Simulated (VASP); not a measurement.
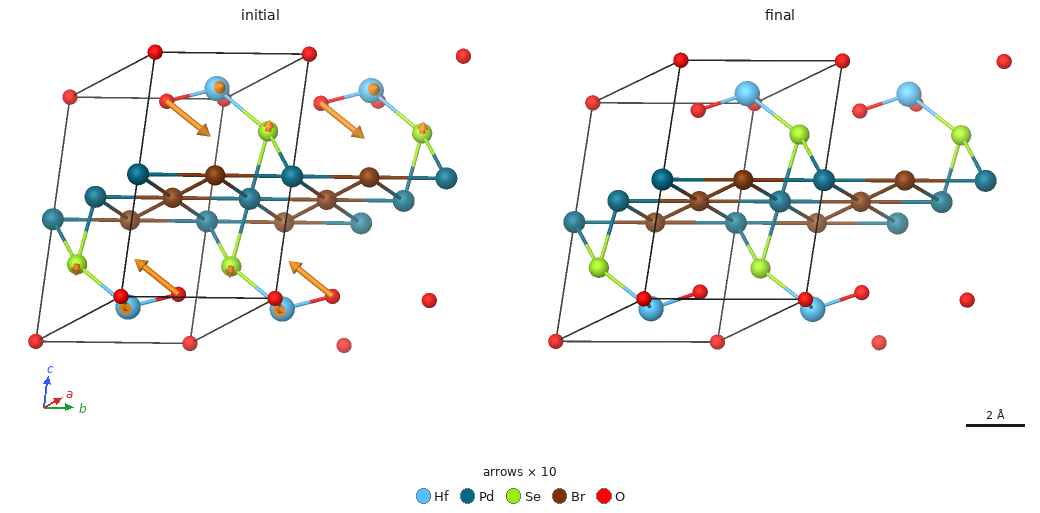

The structure of solid Hf2Pd2Se2Br2O3 (a generated structure, set up in P-1) before (left) and after (right) a relaxation, at one scale. The orange arrows give the displacements (the part carried along by the change of the cell is left out), magnified 10 times.

The picture is a ball-and-stick view of the cell of the calculation, reduced to other axes, repeated 1 × 2 × 1 with one cell outlined, seen from a free direction. Lengths and directions refer to the drawn axes.

The run lets cell and atoms move.

All numbers below come from Kohn-Sham DFT of a periodic cell, r2SCAN, VASP PAW PBE potentials, recommended (VASP).

Input file:
```
SYSTEM = Hf2Pd2Se2Br2O3
  PREC = Accurate
  ENCUT = 600
  EDIFF = 1E-6
  ISMEAR = -1
  SIGMA = 0.05
  LREAL = .FALSE.
  LASPH = .TRUE.
  NELM = 60
  ALGO = Normal
  ISIF = 3
  LWAVE = .FALSE.
  LCHARG = .FALSE.
  METAGGA = R2SCAN
  LMIXTAU = .TRUE.
  IBRION = 2
  NSW = 60
  EDIFFG = -0.01
  KPAR = 4
```

Launched with:
```bash
cat potpaw_PBE.64/Hf_pv/POTCAR potpaw_PBE.64/Pd/POTCAR potpaw_PBE.64/Se/POTCAR potpaw_PBE.64/Br/POTCAR potpaw_PBE.64/O/POTCAR > POTCAR
mpirun -np 4 vasp_std > vasp.out
```

What changed between the two?

Answer. The run was cut off at its time limit before the relaxation converged, so the last structure is only a point on the way. The largest moves relative to the cell, 0.20 Å, are those of O atoms. By element the largest moves are O 0.20 Å, Hf 0.06 Å, Se 0.04 Å. Pd and Br stay in place. The drawn cell changes as follows: a 5.574 → 5.438 Å (−2.4 %), b 5.607 → 5.853 Å (+4.4 %), c 8.642 → 8.471 Å (−2.0 %), α 81.2° → 79.8°, β 75.0° → 75.3°, γ 74.1° → 71.0°; the volume changes by −1.9 %. Near-neighbour distances that change, for instance: Br–Pd 2.804 → 2.927 Å, Br–Pd 3.369 → 3.281 Å, Pd–Pd 2.787 → 2.719 Å, Br–Br 2.787 → 2.719 Å. Bond angles that change, for instance: Se–Hf–O 92.9° → 100.6°, Se–Hf–O 141.6° → 148.4°, Hf–Hf–Se 107.7° → 112.8°. The space group stays P-1 (No. 2). Over 37 geometry steps the energy falls by 10.3 meV per atom. The largest force component goes from 0.4 to 0.077 eV/Å. Pressure: −2.56 GPa at the start and 0.12 GPa at the end. At step 1 the optimiser overshot: the energy rose above the start, and later steps came back.

Timing: the r2SCAN cell relaxation behind this (11 atoms in its input) was stopped at its time limit after 3.3 h of wall time on 4 MPI ranks of Intel Xeon Platinum 8488C (Sapphire Rapids). The host was shared with other jobs.
